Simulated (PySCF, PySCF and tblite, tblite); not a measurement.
**C4H7FO2S: a path driven as ring inversion, and NMR exchange**

How fast is ring inversion in C4H7FO2S (`O=S1(=O)CCC[C@H]1F`), and when do the exchanging lines merge?

Programs: PySCF 2.14.0 with density-fitted response routines of our own, and tblite 0.8.0. All values are computed, except where a source is named. Atoms count from 0 throughout.

## 1. The starting structure

15 atoms, charge 0, multiplicity 1; geometry from: force field or distance geometry start.

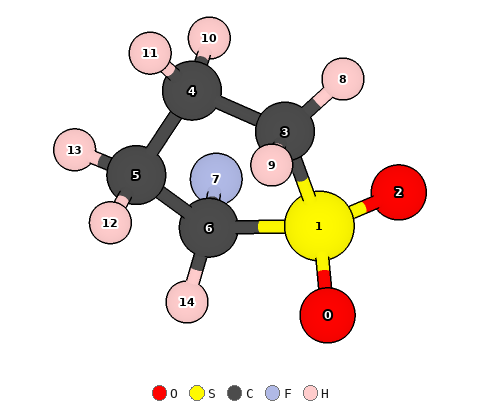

The starting geometry (oxygen red, sulfur yellow, carbon dark grey, fluorine light blue, hydrogen pink), atoms numbered.

## 2. GFN2-xTB relaxation, start minimum

What the job is given:

```
{"job": {"xc": "GFN2-xTB", "basis": "xTB", "kind": "relax"}, "charge": 0, "multiplicity": 1}
O      1.095900    -2.075100     0.922800
S      0.824100    -1.213500    -0.230100
O      1.392200    -1.513400    -1.523700
C      1.270900     0.461600     0.216500
C      0.011500     1.284200     0.012100
C     -1.169000     0.393000     0.397000
C     -0.942400    -0.918200    -0.343400
F     -1.351100    -0.756200    -1.625400
H      2.112800     0.790300    -0.388700
H      1.555800     0.452600     1.284700
H     -0.074700     1.559600    -1.055300
H      0.034200     2.206900     0.591500
H     -1.158900     0.230000     1.493300
H     -2.112600     0.853500     0.120200
H     -1.493100    -1.747200     0.106600
```

Command:

```
$ OMP_NUM_THREADS=1 python ens_run.py task.json out
```

This one command runs the whole study; its stages follow in the order run.

Standard output:

```text
step      E/eV     max force
  0    -768.05145    1.728
  1    -768.14832    0.915
  2    -768.17356    0.394
  3    -768.18926    0.396
  4    -768.19433    0.278
  5    -768.19865    0.171
  6    -768.20122    0.103
  7    -768.20258    0.121
  8    -768.20452    0.097
  9    -768.20536    0.079
 10    -768.20580    0.045
 11    -768.20605    0.049
 12    -768.20633    0.041
 13    -768.20656    0.036
 14    -768.20672    0.031
 15    -768.20684    0.027
 16    -768.20696    0.024
 17    -768.20707    0.027
 18    -768.20718    0.028
 19    -768.20729    0.026
 20    -768.20742    0.030
 21    -768.20760    0.044
 22    -768.20780    0.050
 23    -768.20798    0.039
 24    -768.20812    0.031
 25    -768.20823    0.027
 26    -768.20832    0.026
 27    -768.20838    0.023
 28    -768.20844    0.018
 29    -768.20850    0.021
 30    -768.20854    0.014
 31    -768.20857    0.014
 32    -768.20858    0.011
 33    -768.20860    0.012
 34    -768.20862    0.010
 35    -768.20863    0.011
 36    -768.20864    0.011
 37    -768.20866    0.011
 38    -768.20867    0.012
 39    -768.20869    0.009
 40    -768.20869    0.009
 41    -768.20870    0.007
 42    -768.20871    0.010
 43    -768.20872    0.009
 44    -768.20873    0.007
 45    -768.20873    0.007
 46    -768.20874    0.009
 47    -768.20876    0.017
 48    -768.20879    0.025
 49    -768.20885    0.027
 50    -768.20890    0.018
 51    -768.20894    0.013
 52    -768.20896    0.013
 53    -768.20899    0.017
 54    -768.20903    0.023
 55    -768.20908    0.020
 56    -768.20912    0.010
 57    -768.20914    0.009
 58    -768.20915    0.009
 59    -768.20916    0.008
 60    -768.20917    0.007
 61    -768.20918    0.008
 62    -768.20919    0.009
 63    -768.20920    0.007
 64    -768.20921    0.005
 65    -768.20921    0.003
 66    -768.20921    0.003
```

Gain 0.158 eV; displacement 0.07 Å root mean square.

## 3. Relaxed scan, ring torsion 3 driven

What the job is given:

```
{"job": {"xc": "GFN2-xTB", "basis": "xTB", "coordinate": [["t", [4, 5, 6, 1], 1.0]], "kind": "drive"}, "charge": 0, "multiplicity": 1}
O      1.031572    -2.056050     0.930422
S      0.833700    -1.205721    -0.210057
O      1.414189    -1.605694    -1.454803
C      1.295001     0.514133     0.225685
C      0.013115     1.289709     0.005020
C     -1.152607     0.383076     0.420819
C     -0.997466    -0.899830    -0.358503
F     -1.318901    -0.728072    -1.670649
H      2.112279     0.821229    -0.416490
H      1.604501     0.495135     1.266150
H     -0.093376     1.535185    -1.053331
H      0.001285     2.218022     0.576762
H     -1.093348     0.150617     1.484544
H     -2.111368     0.858363     0.208942
H     -1.542990    -1.762113     0.023578
```

Standard output:

```text
point  coordinate     E/eV
  0     29.200     -768.18772
  1     14.900     -768.14379
  2      0.500     -768.08882
  3    -14.000     -768.03803
  4    -28.600     -768.00489
  5    -42.800     -768.15960
```

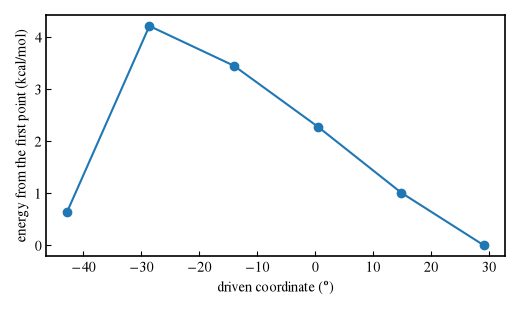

Energy along the scan.

## 4. Relaxed scan, ring torsion 4 driven

What the job is given:

```
{"job": {"xc": "GFN2-xTB", "basis": "xTB", "coordinate": [["t", [5, 6, 1, 3], 1.0]], "kind": "drive"}, "charge": 0, "multiplicity": 1}
O      1.129614    -1.824391     1.098245
S      0.792247    -1.233079    -0.165482
O      1.207569    -1.903953    -1.358565
C      1.300696     0.519301    -0.152850
C      0.132307     1.145553     0.574272
C     -1.148996     0.610288    -0.073654
C     -1.047276    -0.899455    -0.150296
F     -1.598133    -1.391058    -1.291550
H      1.391650     0.847044    -1.183717
H      2.245518     0.607501     0.370431
H      0.154435     2.234614     0.525822
H      0.167081     0.841260     1.622134
H     -2.030100     0.927143     0.485238
H     -1.234324     0.992900    -1.093628
H     -1.471657    -1.440625     0.696851
```

Standard output:

```text
point  coordinate     E/eV
  0      3.000     -768.18107
  1      8.500     -768.17578
  2     13.900     -768.16759
  3     19.300     -768.15628
```

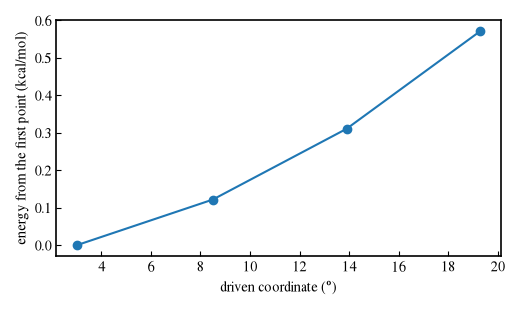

Energy along the scan.

## 5. Nudged elastic band, leg 1

What the job is given:

```
{"job": {"xc": "GFN2-xTB", "basis": "xTB", "kind": "neb"}, "charge": 0, "multiplicity": 1}
O      1.031572    -2.056050     0.930422
S      0.833700    -1.205721    -0.210057
O      1.414189    -1.605694    -1.454803
C      1.295001     0.514133     0.225685
C      0.013115     1.289709     0.005020
C     -1.152607     0.383076     0.420819
C     -0.997466    -0.899830    -0.358503
F     -1.318901    -0.728072    -1.670649
H      2.112279     0.821229    -0.416490
H      1.604501     0.495135     1.266150
H     -0.093376     1.535185    -1.053331
H      0.001285     2.218022     0.576762
H     -1.093348     0.150617     1.484544
H     -2.111368     0.858363     0.208942
H     -1.542990    -1.762113     0.023578
```

Standard output:

```text
image   E - E0 / eV
  0       0.0000
  1       0.0399
  2       0.1223
  3       0.2052
  4       0.1724
  5       0.0671
  6       0.0263
```

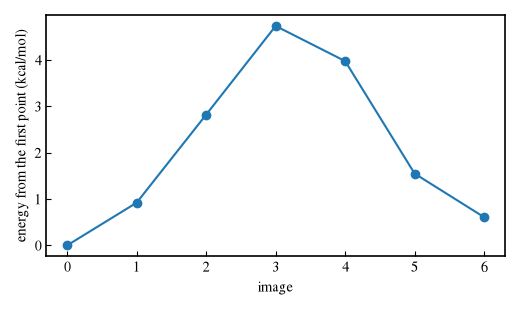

Energy along the band.

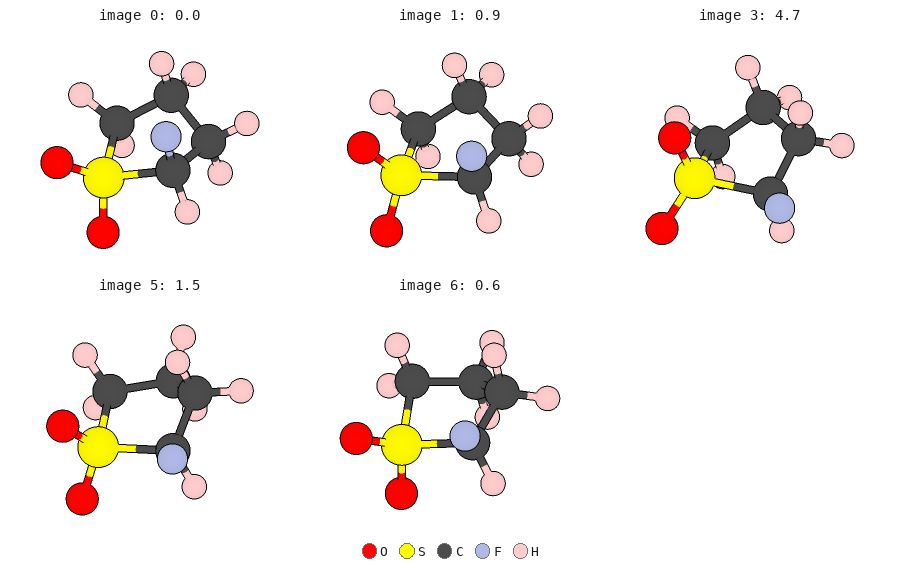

Images along the band, with energies in kcal/mol.

## 6. Saddle search, leg 1

What the job is given:

```
{"job": {"xc": "GFN2-xTB", "basis": "xTB", "kind": "saddle"}, "charge": 0, "multiplicity": 1}
O      1.457971    -2.293952    -0.073070
S      0.797384    -1.111045    -0.541080
O      0.827390    -0.818654    -1.940974
C      1.282072     0.353475     0.419745
C      0.126691     1.298764     0.147569
C     -1.198196     0.508502    -0.004245
C     -0.939537    -0.980476     0.096184
F     -1.794989    -1.709869    -0.664786
H      2.242101     0.738463     0.096321
H      1.336295     0.024159     1.453152
H      0.328598     1.830823    -0.781577
H      0.036434     2.038847     0.943760
H     -1.930738     0.829648     0.736599
H     -1.620249     0.686520    -0.995050
H     -0.951228    -1.395203     1.107453
```

Standard output:

```text
step      E/eV     max force
  0    -768.00397   0.0300
  1    -768.00534   0.0896
  2    -768.00523   0.0262
  3    -768.00583   0.0437
  4    -768.00579   0.0613
  5    -768.00611   0.0276
  6    -768.00606   0.0055
  7    -768.00606   0.0010
lowest wavenumbers (cm-1): -111.1 84.5 173.0 220.8 278.5 358.0
```

Point group C1; 1 imaginary mode, 111i cm⁻¹, carried by C4, C5, H10, H11. Steps downhill from it reached both ends.

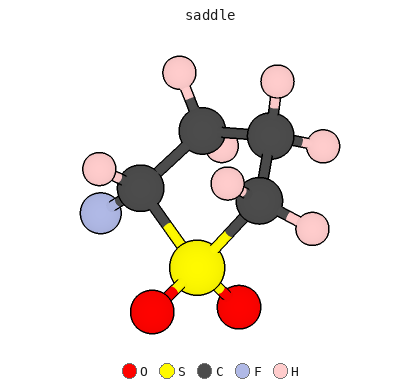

The saddle point.

## 7. Shieldings, start: BHandHLYP/pcSseg-1

What the job is given:

```
{"job": {"kind": "nmr", "xc": "BHandHLYP", "basis": "pcSseg-1", "pop": false}, "charge": 0, "multiplicity": 1}
O      1.031572    -2.056050     0.930422
S      0.833700    -1.205721    -0.210057
O      1.414189    -1.605694    -1.454803
C      1.295001     0.514133     0.225685
C      0.013115     1.289709     0.005020
C     -1.152607     0.383076     0.420819
C     -0.997466    -0.899830    -0.358503
F     -1.318901    -0.728072    -1.670649
H      2.112279     0.821229    -0.416490
H      1.604501     0.495135     1.266150
H     -0.093376     1.535185    -1.053331
H      0.001285     2.218022     0.576762
H     -1.093348     0.150617     1.484544
H     -2.111368     0.858363     0.208942
H     -1.542990    -1.762113     0.023578
```

Standard output:

```text
coarse grid: 13568 points
cycle   1  E = -804.4307143310  dE =  2.142e+00  |g| = 1.200e+00  |ddm| = 3.670e+00
cycle   2  E = -804.1323255151  dE =  2.984e-01  |g| = 1.786e+00  |ddm| = 2.224e+00
cycle   3  E = -804.6989286862  dE = -5.666e-01  |g| = 9.828e-02  |ddm| = 1.397e+00
cycle   4  E = -804.7003922221  dE = -1.464e-03  |g| = 6.244e-02  |ddm| = 1.266e-01
cycle   5  E = -804.7011330340  dE = -7.408e-04  |g| = 1.223e-02  |ddm| = 4.687e-02
cycle   6  E = -804.7011556340  dE = -2.260e-05  |g| = 5.464e-03  |ddm| = 1.253e-02
cycle   7  E = -804.7011612392  dE = -5.605e-06  |g| = 1.194e-03  |ddm| = 4.728e-03
final grid: 128208 points
cycle   8  E = -804.7584622859  dE = -1.883e-05  |g| = 3.411e-03  |ddm| = 1.332e-02
cycle   9  E = -804.7584618264  dE =  4.595e-07  |g| = 3.866e-03  |ddm| = 5.313e-03
cycle  10  E = -804.7584648075  dE = -2.981e-06  |g| = 4.995e-04  |ddm| = 2.960e-03
cycle  11  E = -804.7584648467  dE = -3.922e-08  |g| = 1.987e-04  |ddm| = 4.734e-04
cycle  12  E = -804.7584648552  dE = -8.494e-09  |g| = 4.243e-05  |ddm| = 1.899e-04
cycle  13  E = -804.7584648556  dE = -3.570e-10  |g| = 2.193e-05  |ddm| = 5.226e-05
converged SCF energy = -804.7584648556

GIAO shielding tensors (ppm)
atom      isotropic    diamagn.    paramagn.     s11        s22        s33       span
  0 O      120.917     399.878    -278.960     56.037    128.984    177.731    121.694
  1 S      150.602    1049.384    -898.782     53.053    171.310    227.443    174.390
  2 O      130.922     397.316    -266.394     80.585    121.518    190.664    110.079
  3 C      129.097     255.012    -125.915     98.338    116.942    172.012     73.674
  4 C      164.560     248.067     -83.507    146.645    171.082    175.953     29.308
  5 C      154.233     249.989     -95.756    143.776    154.616    164.308     20.532
  6 C       83.831     250.264    -166.433     66.119     70.699    114.676     48.557
  7 F      386.261     474.438     -88.177    334.209    371.324    453.249    119.040
  8 H       28.871      29.841      -0.971     26.044     27.174     33.394      7.350
  9 H       29.274      30.870      -1.596     25.678     27.997     34.148      8.470
 10 H       29.651      30.948      -1.297     25.992     27.302     35.659      9.667
 11 H       29.812      29.787       0.025     24.853     26.980     37.603     12.750
 12 H       30.094      31.496      -1.402     26.861     27.194     36.228      9.368
 13 H       29.507      29.703      -0.195     25.365     26.800     36.357     10.992
 14 H       26.942      29.853      -2.911     23.309     27.129     30.390      7.081
```

Run time: 41 s. Hardware: 1 thread of Arm Neoverse N1, shared host; peak memory 0.83 GiB.

In short: HOMO -9.51 eV, LUMO 1.39 eV; dipole 5.54 D.

[end of part 1 of 2]
